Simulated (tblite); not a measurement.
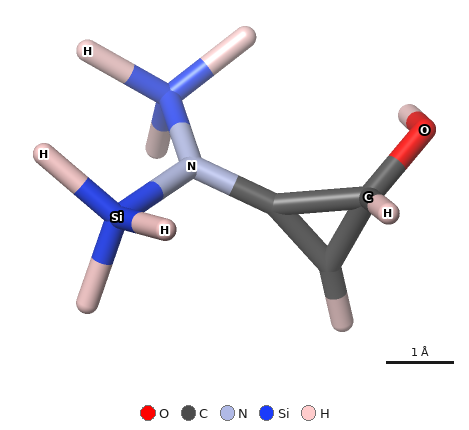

Fig. 1: The structure as given in the input (stick view, seen at a tilt).

**Saddle-point search of C3H9NOSi2**

C3H9NOSi2, computed with GFN2-xTB saddle search (eigenvector following) and harmonic vibrations, gas phase (tblite 0.8.0).

## Input file
```
{"job": {"xc": "GFN2-xTB", "basis": "xTB", "kind": "saddle"}, "charge": 0, "multiplicity": 1}
O      2.657739    -0.774170     0.278153
C      1.652795    -0.814543    -0.710143
C      1.311103     0.388810    -1.533479
C      0.437210     0.041541    -0.623919
N     -0.729898     0.267619     0.066947
Si    -0.621431     1.482077     1.316656
Si    -2.167928    -0.320350    -0.728349
H      2.708321     0.118480     0.637143
H      1.637638    -1.819526    -1.116467
H      1.630922     1.052847    -2.300303
H      0.560287     1.139551     2.108528
H     -1.867385     1.356664     2.063634
H     -0.475752     2.823902     0.743200
H     -3.207383    -0.271643     0.290963
H     -1.852382    -1.684821    -1.160858
H     -2.515763     0.498535    -1.894396
```

The first line tells a small driver script what to run in tblite; the rest is the geometry in Å.

Machine: 1 CPU thread, shared host.

Run as:
```bash
OMP_NUM_THREADS=1 python <driver script> task.json out
```

## The program's output
```
step      E/eV     max force
  0    -582.77676   0.1707
  1    -582.78453   0.0706
  2    -582.78653   0.1080
  3    -582.78750   0.1292
  4    -582.78883   0.1543
  5    -582.79068   0.1037
  6    -582.79387   0.0580
  7    -582.79594   0.0739
  8    -582.79848   0.0875
  9    -582.79861   0.1754
 10    -582.79977   0.0387
 11    -582.80075   0.0221
 12    -582.80221   0.0638
 13    -582.80140   0.0145
 14    -582.80224   0.0233
 15    -582.80324   0.0189
 16    -582.80433   0.0223
 17    -582.80514   0.0400
 18    -582.80577   0.0338
 19    -582.80483   0.1282
 20    -582.80609   0.0168
 21    -582.80629   0.0125
 22    -582.80632   0.0083
 23    -582.80633   0.0010
lowest wavenumbers (cm-1): -57.5 71.5 90.2 96.2 123.9 187.6
```

## Trajectory as extended XYZ (Å, eV, eV/Å), 7 of the 12 frames kept, from step=0 to step=23
```
16
Properties=species:S:1:pos:R:3:forces:R:3 step=0 energy=-582.77676
O     2.6577   -0.7742    0.2782   -0.0140  -0.0060  -0.0660
C     1.6528   -0.8145   -0.7101    0.0190   0.0010   0.0660
C     1.3111    0.3888   -1.5335    0.0320   0.0200  -0.0290
C     0.4372    0.0415   -0.6239    0.0350  -0.0110   0.0260
N    -0.7299    0.2676    0.0669   -0.0930   0.1290  -0.0620
Si   -0.6214    1.4821    1.3167   -0.0760  -0.1030   0.0090
Si   -2.1679   -0.3203   -0.7283    0.0350  -0.1500   0.0070
H     2.7083    0.1185    0.6371    0.0000  -0.0110   0.0020
H     1.6376   -1.8195   -1.1165   -0.0010   0.0040   0.0090
H     1.6309    1.0528   -2.3003    0.0090  -0.0070  -0.0030
H     0.5603    1.1396    2.1085    0.0180   0.0280   0.0210
H    -1.8674    1.3567    2.0636    0.0320   0.0070   0.0010
H    -0.4758    2.8239    0.7432    0.0310   0.0120  -0.0090
H    -3.2074   -0.2716    0.2910   -0.0160   0.0110   0.0110
H    -1.8524   -1.6848   -1.1609   -0.0230   0.0490   0.0120
H    -2.5158    0.4985   -1.8944    0.0090   0.0260   0.0050
16
Properties=species:S:1:pos:R:3:forces:R:3 step=4 energy=-582.78883
O     2.6093   -0.7527    0.2509   -0.0130   0.0010  -0.0110
C     1.6140   -0.7577   -0.7469    0.0100   0.0040   0.0060
C     1.3227    0.4582   -1.5716    0.0080  -0.0020  -0.0040
C     0.4234    0.1348   -0.6780   -0.0050  -0.0060   0.0100
N    -0.7541    0.3814   -0.0119   -0.0570  -0.0450  -0.0620
Si   -0.6050    1.4610    1.3461    0.0090   0.0890   0.1170
Si   -2.1602   -0.3889   -0.7069    0.0690   0.0340   0.0050
H     2.6829    0.1358    0.6163    0.0000  -0.0050  -0.0010
H     1.5727   -1.7604   -1.1565    0.0040  -0.0030  -0.0060
H     1.6771    1.1118   -2.3319    0.0010   0.0070   0.0000
H     0.4256    0.9246    2.2547   -0.1120   0.0620  -0.0860
H    -1.9337    1.4895    1.9594    0.1370   0.0070  -0.0560
H    -0.1795    2.7871    0.8563   -0.0390  -0.1380   0.0570
H    -3.2176   -0.2106    0.2774   -0.0250   0.0060   0.0270
H    -1.8387   -1.7968   -0.9410    0.0110  -0.0070   0.0070
H    -2.4807    0.2677   -1.9791    0.0020  -0.0040  -0.0030
16
Properties=species:S:1:pos:R:3:forces:R:3 step=8 energy=-582.79848
O     2.5918   -0.6614    0.2262    0.0000   0.0000  -0.0030
C     1.6024   -0.6934   -0.7772    0.0020   0.0010  -0.0010
C     1.3040    0.5036   -1.6262   -0.0010   0.0000   0.0000
C     0.4052    0.1916   -0.7280    0.0030   0.0000  -0.0030
N    -0.7720    0.4467   -0.0653   -0.0100  -0.0010   0.0060
Si   -0.5849    1.3920    1.3891    0.0040   0.0280   0.0340
Si   -2.1551   -0.4171   -0.6885   -0.0080  -0.0100  -0.0140
H     2.6586    0.2350    0.5727    0.0000   0.0010  -0.0010
H     1.5707   -1.7042   -1.1680    0.0010   0.0010  -0.0010
H     1.6544    1.1458   -2.3982   -0.0020   0.0000   0.0010
H     0.2435    0.6696    2.3674   -0.0540   0.0390  -0.0550
H    -1.9439    1.6121    1.8749    0.0740  -0.0060  -0.0210
H     0.0934    2.6397    1.0021   -0.0330  -0.0760   0.0280
H    -3.2600   -0.0360    0.1856    0.0270  -0.0120  -0.0270
H    -1.8952   -1.8618   -0.6539   -0.0100   0.0580   0.0050
H    -2.3548    0.0228   -2.0753    0.0080  -0.0230   0.0510
16
Properties=species:S:1:pos:R:3:forces:R:3 step=12 energy=-582.80221
O     2.5864   -0.6384    0.2116   -0.0010   0.0010  -0.0010
C     1.5987   -0.6717   -0.7937    0.0010   0.0010  -0.0010
C     1.3004    0.5248   -1.6432   -0.0010   0.0010  -0.0010
C     0.4011    0.2128   -0.7455    0.0010   0.0000  -0.0030
N    -0.7755    0.4701   -0.0827   -0.0050  -0.0040   0.0040
Si   -0.5843    1.3732    1.3978    0.0060   0.0200   0.0310
Si   -2.1492   -0.4306   -0.6737    0.0030  -0.0050  -0.0070
H     2.6512    0.2581    0.5583    0.0000   0.0010  -0.0010
H     1.5683   -1.6826   -1.1841    0.0000   0.0010  -0.0010
H     1.6505    1.1678   -2.4147   -0.0010   0.0000   0.0000
H     0.1371    0.5841    2.4071   -0.0340   0.0330  -0.0420
H    -1.9431    1.6912    1.8239    0.0540  -0.0080  -0.0130
H     0.2029    2.5660    1.0536   -0.0300  -0.0530   0.0190
H    -3.2647   -0.0056    0.1634    0.0060  -0.0010  -0.0090
H    -1.8981   -1.8711   -0.5587   -0.0050   0.0240   0.0030
H    -2.3237   -0.0631   -2.0822    0.0060  -0.0110   0.0220
16
Properties=species:S:1:pos:R:3:forces:R:3 step=14 energy=-582.80224
O     2.5864   -0.6440    0.2113   -0.0010   0.0010  -0.0010
C     1.5988   -0.6741   -0.7941    0.0000   0.0010  -0.0010
C     1.3015    0.5248   -1.6407    0.0000   0.0010   0.0000
C     0.4018    0.2112   -0.7440    0.0000   0.0010  -0.0010
N    -0.7748    0.4679   -0.0808   -0.0010   0.0000   0.0010
Si   -0.5859    1.3776    1.3955    0.0020   0.0070   0.0120
Si   -2.1484   -0.4315   -0.6729    0.0010  -0.0010  -0.0010
H     2.6518    0.2517    0.5601    0.0000   0.0000  -0.0010
H     1.5677   -1.6841   -1.1870    0.0000   0.0010  -0.0010
H     1.6524    1.1695   -2.4103    0.0000   0.0010   0.0000
H     0.1345    0.5940    2.4065   -0.0140   0.0100  -0.0140
H    -1.9430    1.6962    1.8204    0.0200  -0.0020  -0.0050
H     0.1992    2.5682    1.0486   -0.0090  -0.0200   0.0080
H    -3.2615   -0.0185    0.1727    0.0010   0.0020  -0.0040
H    -1.8902   -1.8707   -0.5716   -0.0020   0.0050   0.0050
H    -2.3322   -0.0530   -2.0764    0.0030  -0.0060   0.0040
16
Properties=species:S:1:pos:R:3:forces:R:3 step=18 energy=-582.80577
O     2.5807   -0.6162    0.1807    0.0000   0.0010   0.0000
C     1.5954   -0.6394   -0.8276    0.0000   0.0000   0.0000
C     1.2967    0.5673   -1.6626   -0.0010   0.0000   0.0000
C     0.3971    0.2431   -0.7697    0.0010   0.0000  -0.0010
N    -0.7785    0.4953   -0.1027    0.0000  -0.0030   0.0040
Si   -0.5848    1.3407    1.4118    0.0050   0.0100   0.0160
Si   -2.1418   -0.4489   -0.6488   -0.0080  -0.0080  -0.0070
H     2.6420    0.2764    0.5382    0.0000   0.0000   0.0000
H     1.5669   -1.6456   -1.2300    0.0000   0.0000   0.0000
H     1.6467    1.2208   -2.4251   -0.0010   0.0000   0.0000
H     0.0105    0.4780    2.4405   -0.0140   0.0200  -0.0230
H    -1.9300    1.7672    1.7781    0.0270  -0.0070  -0.0040
H     0.3165    2.4640    1.1288   -0.0200  -0.0260   0.0080
H    -3.2837    0.0932    0.0791    0.0120  -0.0060  -0.0110
H    -1.9451   -1.8736   -0.3578   -0.0040   0.0250  -0.0030
H    -2.2306   -0.2372   -2.0956    0.0020  -0.0060   0.0220
16
Properties=species:S:1:pos:R:3:forces:R:3 step=23 energy=-582.80633
O     2.5834   -0.6095    0.1667    0.0000   0.0000   0.0000
C     1.5969   -0.6282   -0.8406    0.0000   0.0000   0.0000
C     1.2948    0.5833   -1.6673    0.0000   0.0000   0.0000
C     0.3970    0.2515   -0.7755    0.0000   0.0000   0.0000
N    -0.7785    0.4990   -0.1066    0.0000   0.0000   0.0000
Si   -0.5844    1.3248    1.4187    0.0000   0.0000   0.0000
Si   -2.1425   -0.4506   -0.6416    0.0000   0.0000   0.0000
H     2.6445    0.2812    0.5287    0.0000   0.0000   0.0000
H     1.5698   -1.6318   -1.2495    0.0000   0.0000   0.0000
H     1.6424    1.2426   -2.4261    0.0000   0.0000   0.0000
H    -0.0074    0.4456    2.4411    0.0000   0.0000   0.0000
H    -1.9253    1.7626    1.7822    0.0000   0.0000   0.0000
H     0.3305    2.4387    1.1534    0.0000   0.0000   0.0000
H    -3.2951    0.1551    0.0144    0.0000   0.0000   0.0000
H    -1.9913   -1.8589   -0.2621    0.0000   0.0010   0.0000
H    -2.1766   -0.3205   -2.0985    0.0000   0.0000   0.0000
```

## Results in brief

| quantity | value |
| --- | --- |
| outcome | converged |
| total energy | −582.8063 eV |
| point group | C1 |
| wall time | 6.6 s |
| peak memory | 0.2 GiB |

Hardware: one thread of Arm Neoverse V1. The machine was shared with other jobs.
